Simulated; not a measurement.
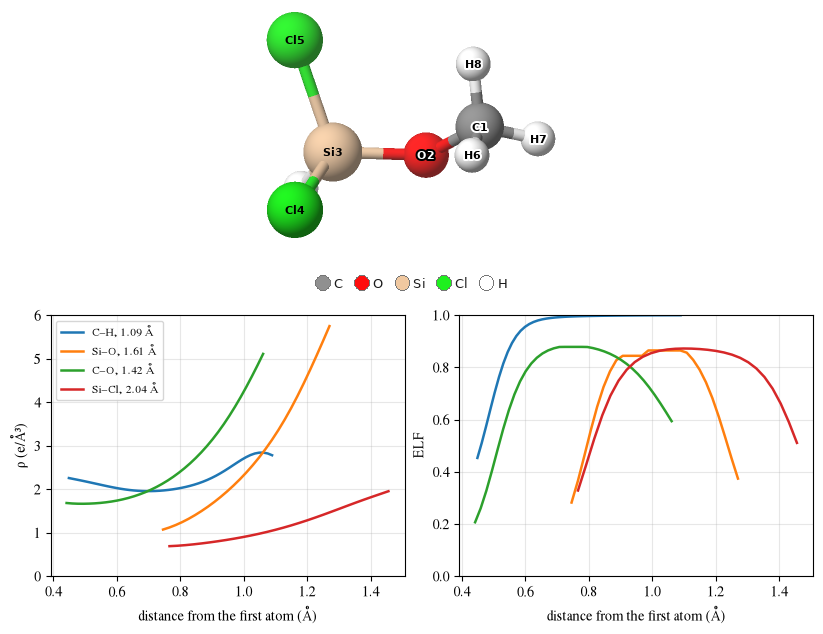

CH4Cl2OSi (SMILES CO[SiH](Cl)Cl). Electron density and electron localisation function along straight lines between neighbouring atoms. The curves leave out the atomic cores. The structure is drawn too.

Geometry: PBE0-D4/def2-TZVP.

All numbers below come from RKS PBE0-D4/def2-TZVPP.

Input

```
crystal:
  periodic: [false, false, false]
  atoms:
    - {symbol: C, position_ang: [-0.671625, -0.122085, 1.219403]}
    - {symbol: O, position_ang: [0.526101, 0.260063, 0.569634]}
    - {symbol: Si, position_ang: [0.827679, 0.188848, -1.013609]}
    - {symbol: Cl, position_ang: [0.661734, -1.729629, -1.698550]}
    - {symbol: Cl, position_ang: [-0.507105, 1.329354, -2.059907]}
    - {symbol: H, position_ang: [-0.892173, -1.178099, 1.041230]}
    - {symbol: H, position_ang: [-0.533899, 0.037436, 2.288517]}
    - {symbol: H, position_ang: [-1.512830, 0.484321, 0.872838]}
    - {symbol: H, position_ang: [2.190617, 0.683491, -1.236658]}
basis:
  gaussian: {orbitals: def2-TZVPP}
hamiltonian: {xc: pbe0, dispersion: d4}
output: {orbitals: {seedname: orbitals}}
```

Run with:

```sh
dft run in.yaml --threads 4 --pin off --events-out ev --progress --plain --max-ram 10444MiB
```

Q: What can be read from the curves?

A: C–H (1.09 Å): ρ at the midpoint is about 2.1 e/Å³; the ELF climbs to about 1 towards the hydrogen, as it does in any bond to H; a covalent bond by its length.
Si–O (1.61 Å): ρ is about 1.2 e/Å³ halfway; the ELF peaks at about 0.85 between the atoms: a polar covalent bond.
C–O (1.42 Å): the density is about 2 e/Å³ at the midpoint, with its minimum of 1.7 e/Å³ about 0.5 Å from C; the ELF peaks at about 0.90 between the atoms (a shared but strongly polarised pair).
Si–Cl (2.04 Å): ρ at the midpoint is about 0.93 e/Å³; the ELF peaks at about 0.85 between the atoms; a shared but strongly polarised pair.

A run of the PBE0-D4/def2-TZVPP single point behind this (9 atoms in its input) took 3.3 s (wall time) on 4 threads of Arm Neoverse V1. The host was shared with other jobs. The program was a development build.
